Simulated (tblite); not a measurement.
# IPEA1-xTB run of BGeH4OF (SMILES FB[O][GeH3])

What is the vertical singlet–triplet gap of BGeH4OF at IPEA1-xTB? The job is set up through a Python script.

The calculation is run with tblite 0.8.0.

26 further runs of the same task are left out: 26 set aside as unsound or not needed.

## Step 1: The system as given

BGeH4OF has 8 atoms, charge 0, and is taken as a singlet. SMILES: `FB[O][GeH3]`. The shape comes from GFN2-xTB, which is rough for such elements, and wasn't checked as a minimum. This is one conformer, not always the lowest.

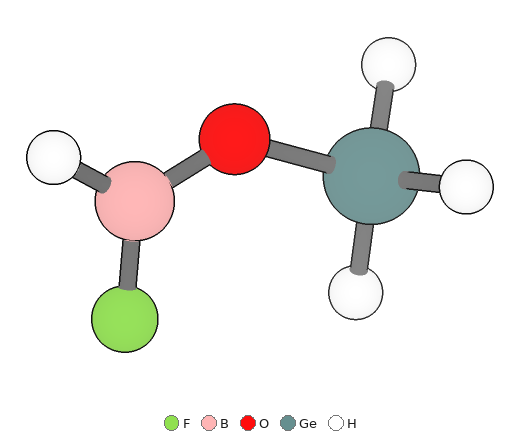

Viewed from a chosen angle; fluorine green, boron pink, oxygen red, germanium teal, hydrogen white.

## Step 2: Energy and gradient at IPEA1-xTB

Contents of script.py:

```python
import json
import numpy as np
from tblite.interface import Calculator

symbols = ["F", "B", "O", "Ge", "H", "H", "H", "H"]
numbers = np.array([9, 5, 8, 32, 1, 1, 1, 1])
positions = np.array([  # bohr
    [3.340129, -2.041414, -0.458863],
    [2.740500, 0.311673, -1.149898],
    [0.475228, 1.192909, -0.624857],
    [-2.223376, -0.071073, 0.871296],
    [4.268287, 1.503693, -2.219446],
    [-3.046182, 2.096935, 2.488543],
    [-1.545985, -2.385099, 2.351556],
    [-4.008600, -0.607641, -1.258312],
])

xtb = Calculator("IPEA1-xTB", numbers, positions, charge=0, uhf=0)
xtb.set("verbosity", 0)
xtb.set("accuracy", 0.1)
xtb.add("spin-polarization", 1.0)
wfn = xtb.singlepoint()

print(f"total energy: {wfn.get('energy') * 2625.4996:.8f} kJ/mol")
eps = np.atleast_2d(wfn.get("orbital-energies")) * 27.211386
occ = np.atleast_2d(wfn.get("orbital-occupations"))
filled = occ.sum(axis=0) if eps.shape[0] == 1 else occ[0]
homo = np.nonzero(filled > 0.5)[0].max()
print("  MO   occupation   energy/eV")
for i in range(max(0, homo - 4), min(eps.shape[1], homo + 5)):
    print(f"{i + 1:4d} {filled[i]:10.4f} {eps[0, i]:12.4f}")
mu = wfn.get("dipole") * 2.541746
print(f"dipole: {np.linalg.norm(mu):.4f} D, components " + " ".join(f"{c:.4f}" for c in mu))
q = wfn.get("charges")
g = wfn.get("gradient")
print("atom     charge      dE/dx        dE/dy        dE/dz   (Eh/bohr)")
for i, s in enumerate(symbols):
    print(f"{s:<2}{i + 1:<3} {q[i]:9.4f} {g[i, 0]:12.7f} {g[i, 1]:12.7f} {g[i, 2]:12.7f}")
print(f"gradient norm {np.linalg.norm(g):.6f} Eh/bohr")
out = {k: np.asarray(wfn.get(k)).tolist() for k in ("energy", "gradient", "charges", "dipole", "orbital-energies", "orbital-occupations")}
out.update(symbols=symbols, positions=(positions * 0.529177210903).tolist())
json.dump(out, open("results.json", "w"))
```

Run with:

```sh
python script.py
```

Log:

```text
total energy: -42873.96479963 kJ/mol
  MO   occupation   energy/eV
   8     1.0000     -16.3573
   9     1.0000     -15.8698
  10     1.0000     -14.9840
  11     1.0000     -14.7546
  12     1.0000     -14.5889
  13     0.0000      -7.6205
  14     0.0000      -6.5627
  15     0.0000      -6.2863
  16     0.0000      -6.0196
dipole: 1.4629 D, components -1.3749 0.3206 0.3834
atom     charge      dE/dx        dE/dy        dE/dz   (Eh/bohr)
F 1     -0.1275   -0.0002265    0.0120860   -0.0051715
B 2      0.1644   -0.0138041    0.0035562    0.0048632
O 3     -0.1770   -0.0004250   -0.0223826    0.0082498
Ge4     -0.1314    0.0172371    0.0107746   -0.0096272
H 5      0.0335   -0.0108761   -0.0069817    0.0066721
H 6      0.0802    0.0026742    0.0048907    0.0000714
H 7      0.0790    0.0047536   -0.0027107    0.0010068
H 8      0.0789    0.0006668    0.0007675   -0.0060646
gradient norm 0.042264 Eh/bohr
```

It took 0.37 s on 1 thread of Intel Xeon at 2.50GHz (Skylake/Cascade Lake), shared host.

## Step 3: The triplet, same level

Contents of calc.py:

```python
import json
import numpy as np
from tblite.interface import Calculator

symbols = ["F", "B", "O", "Ge", "H", "H", "H", "H"]
numbers = np.array([9, 5, 8, 32, 1, 1, 1, 1])
positions = np.array([  # bohr
    [3.340129, -2.041414, -0.458863],
    [2.740500, 0.311673, -1.149898],
    [0.475228, 1.192909, -0.624857],
    [-2.223376, -0.071073, 0.871296],
    [4.268287, 1.503693, -2.219446],
    [-3.046182, 2.096935, 2.488543],
    [-1.545985, -2.385099, 2.351556],
    [-4.008600, -0.607641, -1.258312],
])

calculator = Calculator("IPEA1-xTB", numbers, positions, charge=0, uhf=2)
calculator.set("verbosity", 0)
calculator.set("accuracy", 0.1)
calculator.add("spin-polarization", 1.0)
res = calculator.singlepoint()

print(f"E(total): {res.get('energy') * 2625.4996:.8f} kJ/mol")
eps = np.atleast_2d(res.get("orbital-energies")) * 27.211386
occ = np.atleast_2d(res.get("orbital-occupations"))
filled = occ.sum(axis=0) if eps.shape[0] == 1 else occ[0]
homo = np.nonzero(filled > 0.5)[0].max()
print("  MO   occupation   energy/eV")
for i in range(max(0, homo - 4), min(eps.shape[1], homo + 5)):
    print(f"{i + 1:4d} {filled[i]:10.4f} {eps[0, i]:12.4f}")
mu = res.get("dipole") * 2.541746
print(f"dipole: {np.linalg.norm(mu):.4f} D, components " + " ".join(f"{c:.4f}" for c in mu))
q = res.get("charges")
g = res.get("gradient")
print("atom     charge      dE/dx        dE/dy        dE/dz   (Eh/bohr)")
for i, s in enumerate(symbols):
    print(f"{s:<2}{i + 1:<3} {q[i]:9.4f} {g[i, 0]:12.7f} {g[i, 1]:12.7f} {g[i, 2]:12.7f}")
print(f"gradient norm {np.linalg.norm(g):.6f} Eh/bohr")
out = {k: np.asarray(res.get(k)).tolist() for k in ("energy", "gradient", "charges", "dipole", "orbital-energies", "orbital-occupations")}
out.update(symbols=symbols, positions=(positions * 0.529177210903).tolist())
json.dump(out, open("results.json", "w"))
```

Run with:

```sh
python calc.py
```

Log:

```text
E(total): -42229.55700924 kJ/mol
  MO   occupation   energy/eV
   9     1.0000     -15.9033
  10     1.0000     -15.0616
  11     1.0000     -14.8497
  12     1.0000     -14.6863
  13     1.0000      -7.6783
  14     0.0000      -6.3898
  15     0.0000      -6.0775
  16     0.0000      -5.9548
  17     0.0000      -5.1815
dipole: 1.7541 D, components 1.6935 0.0483 -0.4542
atom     charge      dE/dx        dE/dy        dE/dz   (Eh/bohr)
F 1     -0.1484   -0.0106026   -0.0070186    0.0060228
B 2      0.1437    0.0289509    0.0115013   -0.0131441
O 3     -0.1336   -0.0479240   -0.0053459    0.0209415
Ge4     -0.2185    0.0372692    0.0042793   -0.0132843
H 5      0.0400   -0.0176142   -0.0070718    0.0077527
H 6      0.0904    0.0052418    0.0096407   -0.0001673
H 7      0.1395    0.0037649   -0.0059455    0.0016631
H 8      0.0868    0.0009140   -0.0000395   -0.0097844
gradient norm 0.079865 Eh/bohr
```

It took 0.33 s on 1 thread of Intel Xeon at 2.50GHz (Skylake/Cascade Lake), shared host.

## Step 4: Summary of results

At IPEA1-xTB:

| quantity | value |
| --- | --- |
| singlet: total energy | -16.32983 Eh |
| singlet: dipole moment | 1.46 D |
| singlet: HOMO energy | -14.59 eV |
| singlet: LUMO energy | -7.62 eV |
| singlet: HOMO–LUMO gap | 6.97 eV |
| singlet: largest force on an atom | 1.227 eV/Å |
| triplet: total energy | -16.08439 Eh |
| triplet: dipole moment | 1.75 D |
| triplet: HOMO energy (as the program lists it) | -7.68 eV |
| triplet: LUMO energy (as the program lists it) | -6.39 eV |
| triplet: largest force on an atom | 2.703 eV/Å |
| vertical energy of the triplet above the singlet | 6.679 eV |

What this shows: At this shape the triplet lies 6.68 eV (154 kcal/mol) above the singlet. The largest force (singlet) is 1.23 eV/Å: the shape isn't a stationary point for this species at this level. Mulliken charges (singlet) run from -0.18 on O3 to +0.16 on B2.
